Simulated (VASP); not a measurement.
# Band edges against the vacuum: SiC(110), part 2 of 3

Aim: ionisation energy and electron affinity of SiC(110), from a slab and a bulk run lined up through core potentials.

VASP 6.6.1; PBEsol; plane waves and PAW (Si, C).

So far, gap on the k-mesh (eV): step 3 (band edges of the bulk) 1.27.

## (4) Surface relaxation

System of this step: SiC(110). The cell holds 18 atoms: 9 Si and 9 C. Its edges and angles: a = 3.083 Å, b = 4.360 Å, c = 28.332 Å, α = 90.0°, β = 90.0°, γ = 90.0°. It derives from SiC. 9 layers, cut at this functional's lattice. Vacuum lies along c.

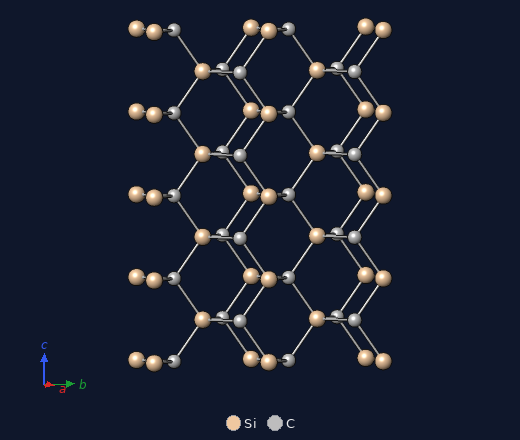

The cell of this step (silicon light orange, carbon light grey). 1×2×1 cells are drawn. Some periodic images of atoms are drawn too.

All atoms relax at the fixed cell.

The input, INCAR:

```
SYSTEM = SiC
PREC = Normal
ENCUT = 440
EDIFF = 1E-05
NELM = 120
ISMEAR = 0
SIGMA = 0.03
LREAL = Auto
ALGO = Fast
GGA = PS
NBANDS = 54
LORBIT = 11
LWAVE = .FALSE.
LCHARG = .FALSE.
KPAR = 4
LASPH = .TRUE.
IBRION = 2
NSW = 60
ISIF = 2
EDIFFG = -0.03
POTIM = 0.4
MAXMIX = 40
IDIPOL = 3
LDIPOL = .TRUE.
DIPOL = 0.5 0.5 0.5
```

The input, POSCAR:

```
SiC
1.0
    3.0829855660      0.0000000000      0.0000000000
    0.0000000000      4.3600000000      0.0000000000
    0.0000000000      0.0000000000     28.3319422639
Si C
9 9
Direct
    0.0000000000      0.0000000000      0.2823668000
    0.5000000000      0.5000000000      0.3367751000
    0.0000000000      0.0000000000      0.3911834000
    0.5000000000      0.5000000000      0.4455917000
    0.0000000000      0.0000000000      0.5000000000
    0.5000000000      0.5000000000      0.5544083000
    0.0000000000      0.0000000000      0.6088166000
    0.5000000000      0.5000000000      0.6632249000
    0.0000000000      0.0000000000      0.7176332000
    0.0000000000      0.7500000000      0.3367751000
    0.5000000000      0.2500000000      0.2823668000
    0.0000000000      0.7500000000      0.4455917000
    0.5000000000      0.2500000000      0.3911834000
    0.0000000000      0.7500000000      0.5544083000
    0.5000000000      0.2500000000      0.5000000000
    0.0000000000      0.7500000000      0.6632249000
    0.5000000000      0.2500000000      0.6088166000
    0.5000000000      0.2500000000      0.7176332000
```

The input, KPOINTS:

```
Automatic mesh
0
Gamma
8 6 1
0 0 0
```

Potentials, in the order of the species: Si and C (PBE family, release 64).

The run is started by

```console
mpirun -np 4 vasp_std
```

The program printed:

```text
[banner, memory and clock lines left out]
running    4 mpi-ranks, on    1 nodes
 distrk:  each k-point on    1 cores,    4 groups
 distr:  one band on    1 cores,    1 groups

 POSCAR found type information on POSCAR SiC
 POSCAR found :  2 types and      18 ions
 [... a notice as in an earlier step ...]

 LDA part: xc-table for (Slater+PW92), standard interpolation
 POSCAR, INCAR and KPOINTS ok, starting setup
 FFT: planning ... GRIDC
 FFT: planning ... GRID_SOFT
 FFT: planning ... GRID
 WAVECAR not read
 entering main loop
       N       E                     dE             d eps       ncg     rms          rms(c)
DAV:   1     0.336215359699E+03    0.33622E+03   -0.27186E+04  2160   0.969E+02
DAV:   2    -0.106657696789E+03   -0.44287E+03   -0.42249E+03  2914   0.222E+02
DAV:   3    -0.152538191553E+03   -0.45880E+02   -0.45217E+02  2714   0.691E+01
DAV:   4    -0.154687634343E+03   -0.21494E+01   -0.21431E+01  3024   0.167E+01
DAV:   5    -0.154768558080E+03   -0.80924E-01   -0.80863E-01  3048   0.293E+00    0.260E+01
RMM:   6    -0.136872877421E+03    0.17896E+02   -0.42198E+01  2177   0.177E+01    0.115E+01
RMM:   7    -0.136940747553E+03   -0.67870E-01   -0.13786E+01  2184   0.113E+01    0.530E+00
RMM:   8    -0.136710981505E+03    0.22977E+00   -0.87903E-01  2196   0.378E+00    0.195E+00
RMM:   9    -0.136685673273E+03    0.25308E-01   -0.28202E-01  2261   0.189E+00    0.402E-01
RMM:  10    -0.136687148798E+03   -0.14755E-02   -0.61730E-02  2474   0.838E-01    0.259E-01
RMM:  11    -0.136689435320E+03   -0.22865E-02   -0.14220E-02  2376   0.405E-01    0.174E-01
RMM:  12    -0.136690223992E+03   -0.78867E-03   -0.25674E-03  2204   0.188E-01    0.465E-02
RMM:  13    -0.136690925401E+03   -0.70141E-03   -0.12405E-03  2392   0.112E-01    0.420E-02
RMM:  14    -0.136691731796E+03   -0.80640E-03   -0.79603E-04  2226   0.697E-02    0.339E-02
RMM:  15    -0.136691994889E+03   -0.26309E-03   -0.34281E-04  2331   0.473E-02    0.257E-02
RMM:  16    -0.136692142624E+03   -0.14774E-03   -0.10594E-04  2111   0.304E-02    0.652E-03
RMM:  17    -0.136692208333E+03   -0.65709E-04   -0.31226E-05  1567   0.168E-02    0.419E-03
RMM:  18    -0.136692282846E+03   -0.74513E-04   -0.23163E-05  1530   0.948E-03    0.427E-03
RMM:  19    -0.136692304770E+03   -0.21924E-04   -0.48263E-06  1239   0.484E-03    0.332E-03
RMM:  20    -0.136692364734E+03   -0.59963E-04   -0.36854E-06  1372   0.466E-03    0.126E-03
RMM:  21    -0.136692378164E+03   -0.13430E-04   -0.10729E-06   873   0.262E-03    0.953E-04
RMM:  22    -0.136692394803E+03   -0.16639E-04   -0.18837E-06   905   0.296E-03    0.410E-04
RMM:  23    -0.136692396840E+03   -0.20375E-05   -0.42171E-07   777   0.242E-03
   1 F= -.13669240E+03 E0= -.13669207E+03  d E =-.136692E+03
 curvature:   0.00 expect dE= 0.000E+00 dE for cont linesearch  0.000E+00
 trial: gam= 0.00000 g(F)=  0.131E+01 g(S)=  0.000E+00 ort = 0.000E+00 (trialstep = 0.100E+01)
 search vector abs. value=  0.131E+01
 bond charge predicted
       N       E                     dE             d eps       ncg     rms          rms(c)
DAV:   1    -0.137618563898E+03   -0.92617E+00   -0.38632E+01  2336   0.239E+01    0.240E+00
RMM:   2    -0.137712563737E+03   -0.94000E-01   -0.11392E+00  2195   0.407E+00    0.261E+00
RMM:   3    -0.137595180030E+03    0.11738E+00   -0.43353E-01  2209   0.217E+00    0.435E-01
RMM:   4    -0.137600885396E+03   -0.57054E-02   -0.95479E-02  2323   0.109E+00    0.259E-01
RMM:   5    -0.137599978059E+03    0.90734E-03   -0.12281E-02  2230   0.437E-01    0.162E-01
RMM:   6    -0.137599880235E+03    0.97824E-04   -0.35922E-03  2490   0.212E-01    0.474E-02
RMM:   7    -0.137600417909E+03   -0.53767E-03   -0.10036E-03  2341   0.102E-01    0.519E-02
RMM:   8    -0.137600376011E+03    0.41897E-04   -0.24279E-04  2183   0.493E-02    0.148E-02
RMM:   9    -0.137600415248E+03   -0.39237E-04   -0.12184E-04  2169   0.353E-02    0.709E-03
RMM:  10    -0.137600415943E+03   -0.69486E-06   -0.15000E-05  1464   0.155E-02
   2 F= -.13760042E+03 E0= -.13760042E+03  d E =-.908019E+00
[... from here on, the cycles between the ionic steps are left out ...]
   3 F= -.13768714E+03 E0= -.13768714E+03  d E =-.994746E+00
   4 F= -.13793097E+03 E0= -.13793097E+03  d E =-.243832E+00
   5 F= -.13793738E+03 E0= -.13793738E+03  d E =-.250240E+00
   6 F= -.13796897E+03 E0= -.13796897E+03  d E =-.315840E-01
   7 F= -.13796965E+03 E0= -.13796965E+03  d E =-.322652E-01
   8 F= -.13797811E+03 E0= -.13797811E+03  d E =-.846698E-02
   9 F= -.13797825E+03 E0= -.13797825E+03  d E =-.860258E-02
  10 F= -.13798277E+03 E0= -.13798277E+03  d E =-.451507E-02
  11 F= -.13798336E+03 E0= -.13798336E+03  d E =-.511234E-02
  12 F= -.13798684E+03 E0= -.13798684E+03  d E =-.348060E-02
  13 F= -.13798802E+03 E0= -.13798802E+03  d E =-.465688E-02
  14 F= -.13799029E+03 E0= -.13799029E+03  d E =-.227389E-02
  15 F= -.13799029E+03 E0= -.13799029E+03  d E =-.226954E-02
  16 F= -.13799081E+03 E0= -.13799081E+03  d E =-.516482E-03
  17 F= -.13799089E+03 E0= -.13799089E+03  d E =-.597339E-03
  18 F= -.13799090E+03 E0= -.13799090E+03  d E =-.606346E-03
  19 F= -.13799125E+03 E0= -.13799125E+03  d E =-.352641E-03
  20 F= -.13799126E+03 E0= -.13799126E+03  d E =-.369261E-03
 curvature:  -1.27 expect dE=-0.427E-03 dE for cont linesearch -0.259E-08
 trial: gam= 0.71718 g(F)=  0.336E-03 g(S)=  0.000E+00 ort = 0.115E-05 (trialstep = 0.138E+01)
 search vector abs. value=  0.669E-03
 bond charge predicted
       N       E                     dE             d eps       ncg     rms          rms(c)
DAV:   1    -0.137991515570E+03   -0.25434E-03   -0.50191E-02  2370   0.959E-01    0.629E-02
RMM:   2    -0.137991577236E+03   -0.61666E-04   -0.93251E-04  2195   0.121E-01    0.442E-02
RMM:   3    -0.137991541424E+03    0.35813E-04   -0.23200E-04  2269   0.545E-02    0.256E-02
RMM:   4    -0.137991547360E+03   -0.59367E-05   -0.43336E-05  1805   0.246E-02
  21 F= -.13799155E+03 E0= -.13799155E+03  d E =-.282928E-03
 trial-energy change:   -0.000283  1 .order   -0.000286   -0.000465   -0.000108
 step:   1.7953(harm=  1.7953)  dis= 0.00323  next Energy=  -137.991567 (dE=-0.303E-03)
 reached required accuracy - stopping structural energy minimisation
```

It took 4.3 min on 4 MPI ranks of AMD EPYC 9R45, shared host; peak memory 1.4 GiB.

From OUTCAR (step 4):

```text
  LATTYP: Found a simple orthorhombic cell.
 ALAT       =     3.0829855660
 B/A-ratio  =     1.4142135624
 C/A-ratio  =     9.1897745407

 Subroutine GETGRP returns: Found  4 space group operations
 (whereof  4 operations were pure point group operations)

The static configuration has the point symmetry C_2v.

 Found     20 irreducible k-points:

   k-points           NKPTS =     20   k-points in BZ     NKDIM =     20   number of bands    NBANDS=     54

   dimension x,y,z NGX =    16 NGY =   24 NGZ =  150
   dimension x,y,z NGXF=    32 NGYF=   48 NGZF=  300

   ENCUT  =  440.0 eV  32.34 Ry    5.69 a.u.   5.27  7.46 48.46*2*pi/ulx,y,z

   NELECT =      72.0000    total number of electrons

 dipolmoment           0.000000      0.000000     -0.000000 electrons x Angstroem

 E-fermi :   1.4573

 k-point     1 :       0.0000    0.0000    0.0000
  band No.  band energies     occupation
    ...
     32       0.3759      2.00000
     33       0.6528      2.00000
     34       0.7716      2.00000
     35       0.9153      2.00000
     36       0.9828      2.00000
     37       2.4749      0.00000
     38       3.1204      0.00000
     39       3.9508      0.00000
     40       4.2636      0.00000
     41       4.3864      0.00000
    ...

 k-point     2 :       0.1250    0.0000    0.0000
  band No.  band energies     occupation
    ...
     32      -0.1486      2.00000
     33      -0.0710      2.00000
     34       0.0644      2.00000
     35       0.7784      2.00000
     36       0.8436      2.00000
     37       3.2985      0.00000
     38       3.9706      0.00000
     39       4.3357      0.00000
     40       4.5916      0.00000
     41       4.9375      0.00000
    ...

  Total        0.8212634      0.7309184     -0.9761965      0.0000000      0.0000000      0.0000000
  in kB        3.4550848      3.0750001     -4.1068941      0.0000000      0.0000000      0.0000000
  external PRESSURE =       0.8077303 kB  Pullay stress =       0.0000000 kB

  energy-cutoff  :      440.00
  volume of cell :      380.83
      direct lattice vectors                 reciprocal lattice vectors
     3.082985566  0.000000000  0.000000000     0.324360909  0.000000000  0.000000000
     0.000000000  4.360000000  0.000000000     0.000000000  0.229357798  0.000000000
     0.000000000  0.000000000 28.331942264     0.000000000  0.000000000  0.035295851

 POSITION                                       TOTAL-FORCE (eV/Angst)
 -----------------------------------------------------------------------------------
      0.00000      0.19524      8.24533         0.000000      0.003163      0.003462
      1.54149      2.15861      9.48169         0.000000     -0.011215     -0.005099
      0.00000      4.34933     11.09226        -0.000000     -0.003241     -0.007858
      1.54149      2.15640     12.61931         0.000000     -0.002037     -0.002691
      0.00000      4.34165     14.16597        -0.000000      0.012554      0.000000
      1.54149      2.15640     15.71263         0.000000     -0.002037      0.002691
      0.00000      4.34933     17.23968        -0.000000     -0.003241      0.007858
      1.54149      2.15861     18.85025         0.000000     -0.011215      0.005099
      0.00000      0.19524     20.08661        -0.000000      0.003163     -0.003462
      0.00000      3.22424      9.52317        -0.000000     -0.017811      0.020748
      1.54149      1.04683      7.99573        -0.000000      0.005017      0.026618
      0.00000      3.24700     12.62267        -0.000000      0.002385      0.019813
      1.54149      1.08112     11.07341        -0.000000      0.011902      0.006420
      0.00000      3.24700     15.70927        -0.000000      0.002385     -0.019813
      1.54149      1.07083     14.16597        -0.000000      0.011121      0.000000
      0.00000      3.22424     18.80877        -0.000000     -0.017811     -0.020748
      1.54149      1.08112     17.25854        -0.000000      0.011902     -0.006420
      1.54149      1.04683     20.33621        -0.000000      0.005017     -0.026618
 -----------------------------------------------------------------------------------
    total drift:                               -0.000000     -0.002430     -0.000005

  FREE ENERGIE OF THE ION-ELECTRON SYSTEM (eV)
  ---------------------------------------------------
  free  energy   TOTEN  =      -137.9915473604 eV

  energy  without entropy=     -137.9915472803  energy(sigma->0) =     -137.99154732

 vacuum level on the upper side and lower side of the slab         6.882         6.882

 total charge
# of ion       s       p       d       tot
------------------------------------------
    1        0.754   0.945   0.000   1.699
    2        0.704   0.961   0.000   1.664
    3        0.709   0.961   0.000   1.669
    4        0.709   0.973   0.000   1.682
    5        0.708   0.969   0.000   1.677
    6        0.709   0.973   0.000   1.682
    7        0.709   0.961   0.000   1.669
    8        0.704   0.961   0.000   1.664
    9        0.754   0.945   0.000   1.699
   10        0.844   1.692   0.000   2.536
   11        0.859   1.643   0.000   2.502
   12        0.835   1.695   0.000   2.530
   13        0.836   1.687   0.000   2.523
   14        0.835   1.695   0.000   2.530
   15        0.835   1.698   0.000   2.533
   16        0.844   1.692   0.000   2.536
   17        0.836   1.687   0.000   2.523
   18        0.859   1.643   0.000   2.502
--------------------------------------------------
tot         14.040  23.780   0.000  37.821

[... 1 part as in an earlier step ...]

[... 7 further parts left out ...]
```

CONTCAR:

```
SiC
   1.00000000000000
     3.0829855660000001    0.0000000000000000    0.0000000000000000
     0.0000000000000000    4.3600000000000003    0.0000000000000000
     0.0000000000000000    0.0000000000000000   28.3319422639000003
  Si              C
     9     9
Direct
     0.0000000000000000    0.0447809456622565    0.2910260475670436
     0.5000000000000000    0.4950929129481604    0.3346644485723905
     0.0000000000000000    0.9975525794897842    0.3915107595360403
     0.5000000000000000    0.4945867098146045    0.4454094462792821
     0.0000000000000000    0.9957909391945355    0.5000000000000000
     0.5000000000000000    0.4945867098146045    0.5545905537207176
     0.0000000000000000    0.9975525794897842    0.6084892404639599
     0.5000000000000000    0.4950929129481604    0.6653355514276095
     0.0000000000000000    0.0447809456622565    0.7089739524329562
     0.0000000000000000    0.7395039432760799    0.3361285606359904
     0.5000000000000000    0.2400996103348654    0.2822161496302220
     0.0000000000000000    0.7447236905830640    0.4455278934676899
     0.5000000000000000    0.2479623192712038    0.3908453095536615
     0.0000000000000000    0.7447236905830640    0.5544721065323102
     0.5000000000000000    0.2456036380454275    0.5000000000000000
     0.0000000000000000    0.7395039432760799    0.6638714393640096
     0.5000000000000000    0.2479623192712038    0.6091546904463385
     0.5000000000000000    0.2400996103348654    0.7177838503697781
```

The run keeps the 4 symmetry operations of its start, so it cannot find a distortion of lower symmetry.

Relaxation path:

```tsv
step	energy less that of the first step (eV)	largest force (eV/Å)
1	0.0000	3.3447
2	-0.9080	1.7876
3	-0.9947	1.6520
4	-1.2386	0.4466
5	-1.2450	0.5828
6	-1.2766	0.2852
7	-1.2773	0.2532
8	-1.2857	0.1552
9	-1.2859	0.1661
10	-1.2904	0.1029
11	-1.2910	0.1175
12	-1.2944	0.1078
13	-1.2956	0.1059
14	-1.2979	0.0675
15	-1.2979	0.0694
16	-1.2984	0.0433
17	-1.2985	0.0347
18	-1.2985	0.0343
19	-1.2989	0.0462
20	-1.2989	0.0540
21	-1.2991	0.0273
```

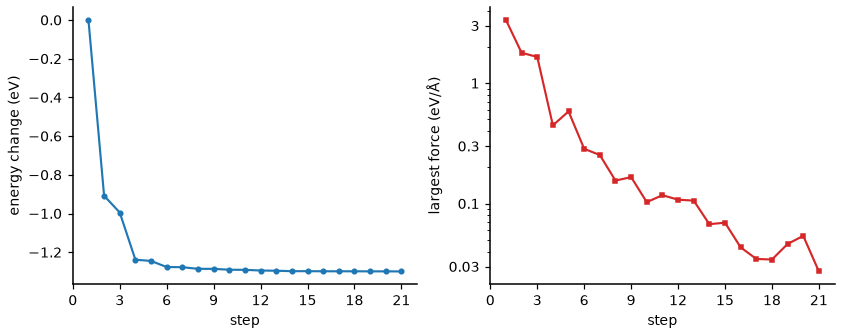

Energy and largest force along the relaxation.

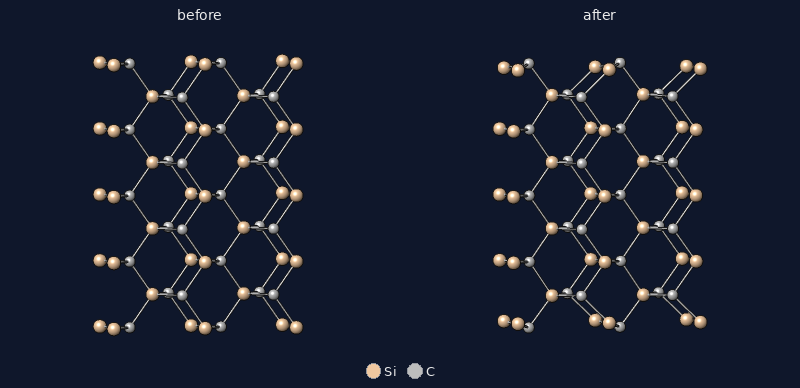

The structure before and after the relaxation, drawn at the same scale.

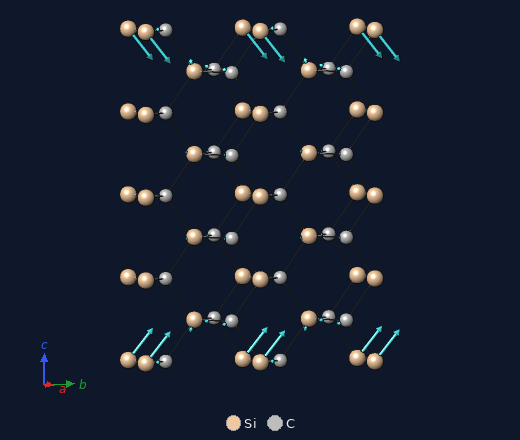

Displacements in the relaxation, exaggerated; the longest in the cell stands for 0.31 Å. 1×2×1 cells are drawn. Some periodic images of atoms are drawn too.

The atoms that moved most (Å):

```tsv
atom	dx	dy	dz	length
Si9	0.000	0.195	-0.245	0.314
Si1	0.000	0.195	0.245	0.314
Si2	0.000	-0.021	-0.060	0.064
Si8	0.000	-0.021	0.060	0.064
C10	0.000	-0.046	-0.018	0.049
C16	0.000	-0.046	0.018	0.049
C18	0.000	-0.043	0.004	0.043
C11	0.000	-0.043	-0.004	0.043
```

The relaxed structure:

```xyz
18
Lattice="3.0830 0.0000 0.0000 0.0000 4.3600 0.0000 0.0000 0.0000 28.3319" Properties=species:S:1:pos:R:3
Si    0.0000    0.1952    8.2453
Si    1.5415    2.1586    9.4817
Si    0.0000   -0.0107   11.0923
Si    1.5415    2.1564   12.6193
Si    0.0000   -0.0184   14.1660
Si    1.5415    2.1564   15.7126
Si    0.0000   -0.0107   17.2397
Si    1.5415    2.1586   18.8502
Si    0.0000    0.1952   20.0866
C     0.0000    3.2242    9.5232
C     1.5415    1.0468    7.9957
C     0.0000    3.2470   12.6227
C     1.5415    1.0811   11.0734
C     0.0000    3.2470   15.7093
C     1.5415    1.0708   14.1660
C     0.0000    3.2242   18.8088
C     1.5415    1.0811   17.2585
C     1.5415    1.0468   20.3362
```

Numbers from this step:

| Item | Value |
| --- | --- |
| electronic cycles | 143 |
| electrons | 72 |
| free energy (TOTEN) | -137.9915 eV |
| Fermi energy | 1.457 eV |
| dipole moment | 0, 0, 0 e·Å |
| gap on the k-mesh | 0.1809 eV |
| least direct gap on the k-mesh | 0.4772 eV |

The run ended after 21 ionic steps, 1.299 eV below its first step, once the forces on the free atoms met EDIFFG = -0.03.

(Part 2 of 3 ends here.)

[Lines on the potential files, build, host, timing and source positions are cut from VASP's logs without a mark.]

[Logs are printed without paths, hosts, clocks, repeated set-up lines and the standing remarks that a program may print on its own settings, such as how far it seeks lower states.]

[Hosts, paths, dates, database ids (printed as entryN), source tags and the programs' standing remarks are cut or masked in the printed files.]

[Runs that stopped without an error message from VASP are left out.]

[In band tables of VASP the shares of atoms and orbitals are scaled to a sum of 1 inside the atoms' spheres.]
